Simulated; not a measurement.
# C4H13Al: the cost of one run

All numbers below are computed with an electronic-structure code (RKS LDA/6-31G*).

## (1) The starting structure

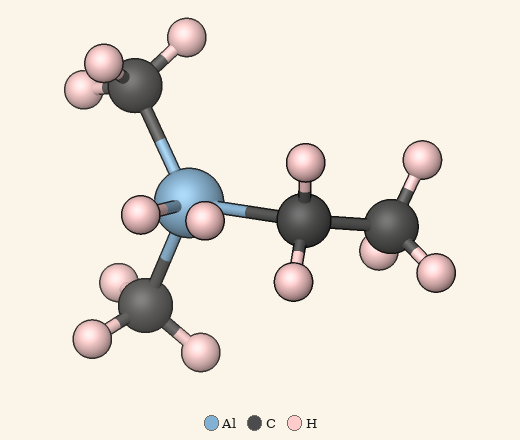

Start, viewed from a chosen angle; aluminium light blue, carbon dark grey, hydrogen pink.

Coordinates:

```xyz
18

Al    0.0000    0.0000    0.0000
C     0.0000    0.0000    2.3200
H    -0.9996   -0.3092    2.6905
H     0.7676   -0.7111    2.6905
C     0.3177    1.3971    2.8274
H     0.9159    1.3257    3.7596
H     0.8975    1.9479    2.0576
H    -0.6280    1.9396    3.0359
C     1.7060    0.0000   -0.9850
H     2.0356   -1.0462   -1.1552
H     1.5695    0.5080   -1.9624
H     2.4756    0.5381   -0.3932
C    -1.7060    0.0000   -0.9850
H    -2.2662   -0.9305   -0.7558
H    -2.3102    0.8797   -0.6796
H    -1.5043    0.0508   -2.0753
H    -0.2382   -1.7490    0.5865
H    -0.1900   -1.3947    1.5677
```

## (2) Pulling towards end A

Springs on the bonds that form and break draw the guess towards this end; the thresholds are loose.

Input file input.yaml:

```yaml
crystal:
  periodic: [false, false, false]
  atoms:
    - { symbol: Al, position_ang: [0.0, 0.0, 0.0] }
    - { symbol: C, position_ang: [0.0, 0.0, 2.32] }
    - { symbol: H, position_ang: [-0.9996, -0.3092, 2.6905] }
    - { symbol: H, position_ang: [0.7676, -0.7111, 2.6905] }
    - { symbol: C, position_ang: [0.3177, 1.3971, 2.8274] }
    - { symbol: H, position_ang: [0.9159, 1.3257, 3.7596] }
    - { symbol: H, position_ang: [0.8975, 1.9479, 2.0576] }
    - { symbol: H, position_ang: [-0.628, 1.9396, 3.0359] }
    - { symbol: C, position_ang: [1.706, 0.0, -0.985] }
    - { symbol: H, position_ang: [2.0356, -1.0462, -1.1552] }
    - { symbol: H, position_ang: [1.5695, 0.508, -1.9624] }
    - { symbol: H, position_ang: [2.4756, 0.5381, -0.3932] }
    - { symbol: C, position_ang: [-1.706, 0.0, -0.985] }
    - { symbol: H, position_ang: [-2.2662, -0.9305, -0.7558] }
    - { symbol: H, position_ang: [-2.3102, 0.8797, -0.6796] }
    - { symbol: H, position_ang: [-1.5043, 0.0508, -2.0753] }
    - { symbol: H, position_ang: [-0.2382, -1.749, 0.5865] }
    - { symbol: H, position_ang: [-0.19, -1.3947, 1.5677] }
basis:
  gaussian: { orbitals: "6-31G*" }
hamiltonian:
  xc: lda
relax:
  f_tol: 0.15
  max_steps: 25
  restrain:
    - { distance: [0, 16], at: 2.76, k: 30.0 }
    - { distance: [17, 1], at: 2.31, k: 30.0 }
    - { distance: [0, 1], at: 1.97, k: 30.0 }
    - { distance: [17, 16], at: 0.66, k: 30.0 }
```

The run is started by

```
> dft run input.yaml --threads 2 --pin off --max-ram 3072MiB --backend cpu --events-out ev --progress --plain --runs-dir out
```

What time and memory should one allow on 2 threads of Intel Xeon at 2.50GHz (Skylake/Cascade Lake), shared host?

About 38 s, with a peak of 0.17 GiB.
